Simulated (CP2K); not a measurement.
**C2N2 (bisisocyanide) at B3LYP/6-31G(d) (spherical functions)**

What is the vertical ionisation energy of C2N2 (bisisocyanide) at B3LYP/6-31G* (spherical functions)? 

The results are computed with CP2K 2026.2.

4 further runs of the same task are left out: 2 that didn't finish, 2 set aside as unsound or not needed.

## Step 1: The system as given

The species is C2N2 (4 atoms), meant as a singlet with charge 0. As SMILES, `[C-]#[N+][N+]#[C-]`. Geometry: relaxed at PBE0-D4/def2-TZVP.

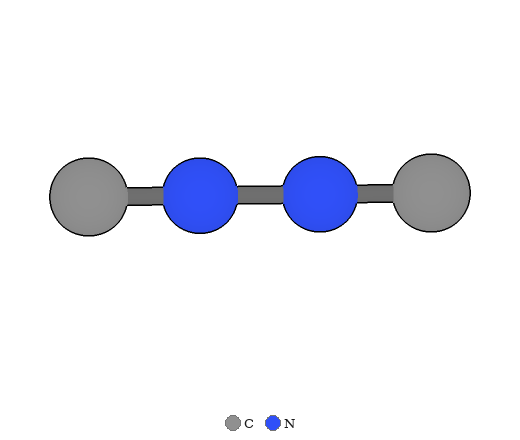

The structure, seen from a chosen angle (carbon grey, nitrogen blue).

## Step 2: A single-point energy at B3LYP/6-31G(d) (spherical functions)

File molecule.xyz:

```xyz
4

C     -0.612040     1.680100     0.265350
N     -0.214170     0.587980     0.092870
N      0.214200    -0.587980    -0.092860
C      0.612010    -1.680110    -0.265370
```

File molecule.inp:

```
&GLOBAL
  PROJECT_NAME molecule
  RUN_TYPE ENERGY
  PRINT_LEVEL MEDIUM
&END

&FORCE_EVAL
  METHOD QS
  &DFT
    BASIS_SET_FILE_NAME ./6_31gs.basis
    POTENTIAL_FILE_NAME POTENTIAL
    &QS
      METHOD GAPW
      EPS_DEFAULT 1.0E-10
    &END
    &MGRID
      CUTOFF 280
      REL_CUTOFF 50
      NGRIDS 4
    &END
    &POISSON
      PERIODIC NONE
      POISSON_SOLVER MULTIPOLE
    &END
    &SCF
      SCF_GUESS ATOMIC
      EPS_SCF 1.0E-07
      MAX_SCF 80
      ADDED_MOS 3
      &DIAGONALIZATION
        ALGORITHM STANDARD
      &END
      &MIXING
        METHOD DIRECT_P_MIXING
        ALPHA 0.4
      &END
    &END
    &XC
      &XC_FUNCTIONAL
        &HYB_GGA_XC_B3LYP
        &END
      &END
      &HF
        FRACTION 0.2
        &SCREENING
          EPS_SCHWARZ 1.0E-10
        &END
        &MEMORY
          MAX_MEMORY 1050
        &END
      &END
    &END
    &PRINT
      &MOMENTS
        PERIODIC F
        REFERENCE COM
        MAX_MOMENT 1
      &END
      &MO ON
        ENERGIES T
        OCCUPATION_NUMBERS T
        NDIGITS 6
        &EACH
          QS_SCF 0
        &END
        ADD_LAST NUMERIC
      &END
      &LOWDIN ON
      &END
      &HIRSHFELD OFF
      &END
    &END
  &END
  &SUBSYS
    &CELL
      ABC 8.2 10.4 7.5
      PERIODIC NONE
    &END
    &TOPOLOGY
      COORD_FILE_NAME molecule.xyz
      COORD_FILE_FORMAT XYZ
      &CENTER_COORDINATES
      &END
    &END
    &KIND C
      BASIS_SET 6-31Gs
      POTENTIAL ALL
      LEBEDEV_GRID 194
      RADIAL_GRID 100
    &END
    &KIND N
      BASIS_SET 6-31Gs
      POTENTIAL ALL
      LEBEDEV_GRID 194
      RADIAL_GRID 100
    &END
  &END
&END
```

On the command line:

```bash
OMP_NUM_THREADS=1 cp2k.psmp molecule.inp > molecule.out
```

The log of the run:

```text
CP2K| version string:                                       CP2K version 2026.2
[...]
 GLOBAL| Method name                                                        CP2K
[...]
 GLOBAL| Run type                                                         ENERGY
[...]
 DFT| Spin restricted Kohn-Sham (RKS) calculation                            RKS
 DFT| Multiplicity                                                             1
[...]
 DFT| Charge                                                                   0
[...]
 FUNCTIONAL| HYB_GGA_XC_B3LYP:
[...]
 QS| Method:                                                                GAPW
[...]
 QS| Density cutoff [a.u.]:                                                140.0
[...]
 QS| Relative density cutoff [a.u.]:                                        25.0
[...]
                             - Atoms:                                          4
[...]
                             - Spherical basis functions:                     56
[...]
 Number of electrons:                                                         26
[...]
     1 P_Mix/Diag. 0.40E+00    1.8     0.36268078      -186.4579617913 -1.86E+02
[...]
    14 DIIS/Diag.  0.43E-07    0.9     0.00000001      -185.5356445280  5.68E-14
  *** SCF run converged in    14 steps ***
[...]
  Overlap energy of the core charge distribution:               0.00003622979297
  Self energy of the core charge distribution:               -153.82464672447162
  Core Hamiltonian energy:                                    -29.69620826801349
  Hartree energy:                                              37.96023449548294
  Exchange-correlation energy:                                 -7.12702262917390
  Hartree-Fock Exchange energy:                                -4.68624493316714
[...]
                     Mulliken Population Analysis
 #  Atom  Element  Kind  Atomic population                           Net charge
       1     C        1          6.015942                             -0.015942
       2     N        2          6.984059                              0.015941
       3     N        2          6.984049                              0.015951
       4     C        1          6.015950                             -0.015950
 # Total charge                             26.000000                  0.000000
[...]
  Dipole moment [Debye]
    X=  0.2586473E-04 Y=  0.3691231E-04 Z=  0.2340676E-04  Total=      0.0000508
 ENERGY| Total FORCE_EVAL ( QS ) energy [hartree]           -185.535644528020583
[...]
```

It took 14 s on 1 thread of Arm Neoverse V1, shared host; peak memory 0.42 GiB.

## Step 3: The doublet cation

molecule.xyz is that of step 2.

File gas.inp:

```
&force_eval
 method QS
 &dft
  basis_set_file_name ./6_31gs.basis
  potential_file_name POTENTIAL
  charge 1
  multiplicity 2
  lsd T
  &qs
   method GAPW
   eps_default 1.0E-10
  &end qs
  &mgrid
   cutoff 280
   rel_cutoff 50
   ngrids 4
  &end mgrid
  ! cluster boundary conditions
  &poisson
   periodic NONE
   poisson_solver MULTIPOLE
  &end poisson
  &scf
   scf_guess ATOMIC
   eps_scf 1.0E-06
   max_scf 40
   &ot
    minimizer CG
    preconditioner FULL_SINGLE_INVERSE
    linesearch 3PNT
   &end ot
   &outer_scf
    eps_scf 1.0E-06
    max_scf 10
   &end outer_scf
  &end scf
  ! exchange and correlation
  &xc
   &xc_functional
    &hyb_gga_xc_b3lyp
    &end hyb_gga_xc_b3lyp
   &end xc_functional
   &hf
    fraction 0.2
    &screening
     eps_schwarz 1.0E-10
    &end screening
    &memory
     max_memory 1050
    &end memory
   &end hf
  &end xc
  &print
   &moments
    periodic F
    reference COM
    max_moment 1
   &end moments
   &mo_cubes
    nlumo 3
    nhomo -1
    write_cube F
   &end mo_cubes
   &lowdin ON
   &end lowdin
   &hirshfeld OFF
   &end hirshfeld
  &end print
 &end dft
 &subsys
  ! vacuum box
  &cell
   abc 8.2 10.4 7.5
   periodic NONE
  &end cell
  &topology
   coord_file_name molecule.xyz
   coord_file_format XYZ
   &center_coordinates
   &end center_coordinates
  &end topology
  &kind C
   basis_set 6-31Gs
   potential ALL
   lebedev_grid 194
   radial_grid 100
  &end kind
  &kind N
   basis_set 6-31Gs
   potential ALL
   lebedev_grid 194
   radial_grid 100
  &end kind
 &end subsys
&end force_eval
&global
 project gas
 run_type ENERGY
 print_level MEDIUM
&end global
```

On the command line:

```bash
OMP_NUM_THREADS=1 cp2k.psmp -i gas.inp > gas.out 2>&1
```

The log of the run:

```text
CP2K| version string:                                       CP2K version 2026.2
[...]
 GLOBAL| Method name                                                        CP2K
[...]
 GLOBAL| Run type                                                         ENERGY
[...]
 DFT| Spin unrestricted (spin-polarized) Kohn-Sham calculation               UKS
 DFT| Multiplicity                                                             2
[...]
 DFT| Charge                                                                   1
[...]
 FUNCTIONAL| HYB_GGA_XC_B3LYP:
[...]
 QS| Method:                                                                GAPW
[...]
 QS| Density cutoff [a.u.]:                                                140.0
[...]
 QS| Relative density cutoff [a.u.]:                                        25.0
[...]
                             - Atoms:                                          4
[...]
                             - Spherical basis functions:                     56
[...]
 Number of electrons:                                                         13
[...]
     1 OT CG       0.64E-01    2.5     0.34442796      -174.0378232240 -1.74E+02
[...]
     3 OT CG       0.65E-02    1.6     0.00000082      -185.0866834773 -1.02E-11
  *** SCF run converged in     3 steps ***
[...]
  Overlap energy of the core charge distribution:               0.00003622979297
  Self energy of the core charge distribution:               -153.82464672447162
  Core Hamiltonian energy:                                    -30.12636021690196
  Hartree energy:                                              38.44522266900264
  Exchange-correlation energy:                                 -6.81169358651495
  Hartree-Fock Exchange energy:                                -4.59629295517213
[...]
                     Mulliken Population Analysis
 #  Atom  Element  Kind  Atomic population (alpha,beta) Net charge  Spin moment
       1     C        1         3.066048     2.517312     0.416640     0.548735
       2     N        2         3.433945     3.482707     0.083348    -0.048762
       3     N        2         3.433936     3.482697     0.083366    -0.048761
       4     C        1         3.066071     2.517283     0.416646     0.548787
 # Total charge and spin       13.000000    12.000000     1.000000     1.000000
[...]
  Dipole moment [Debye]
    X=  0.2853638E-04 Y= -0.2111740E-03 Z= -0.5434781E-04  Total=      0.0002199
[...]
 HOMO - LUMO gap [eV] :    1.079433
 ENERGY| Total FORCE_EVAL ( QS ) energy [hartree]           -185.086683477273880
[...]
```

It took 16 min on 1 thread of Arm Neoverse V1, shared host; peak memory 0.51 GiB.

## Step 4: Results

Level: B3LYP/6-31G* (spherical functions).

| quantity | value |
| --- | --- |
| singlet C2N2: total energy | -185.53564 Eh |
| singlet C2N2: dipole moment | 0.00 D |
| singlet C2N2: HOMO energy | -9.37 eV |
| singlet C2N2: LUMO energy | -1.70 eV |
| singlet C2N2: HOMO–LUMO gap | 7.67 eV |
| doublet cation: total energy | -185.08668 Eh |
| doublet cation: HOMO energy (highest over α and β) | -16.10 eV |
| doublet cation: LUMO energy (lowest over α and β) | -15.03 eV |
| doublet cation: ⟨S²⟩ | 0.761 |
| vertical ionisation energy (to the doublet cation) | 12.217 eV |

In words: Removing an electron at fixed nuclei costs 12.22 eV (282 kcal/mol). The negative HOMO energy of the first species, 9.37 eV, lies 2.84 eV below that difference.
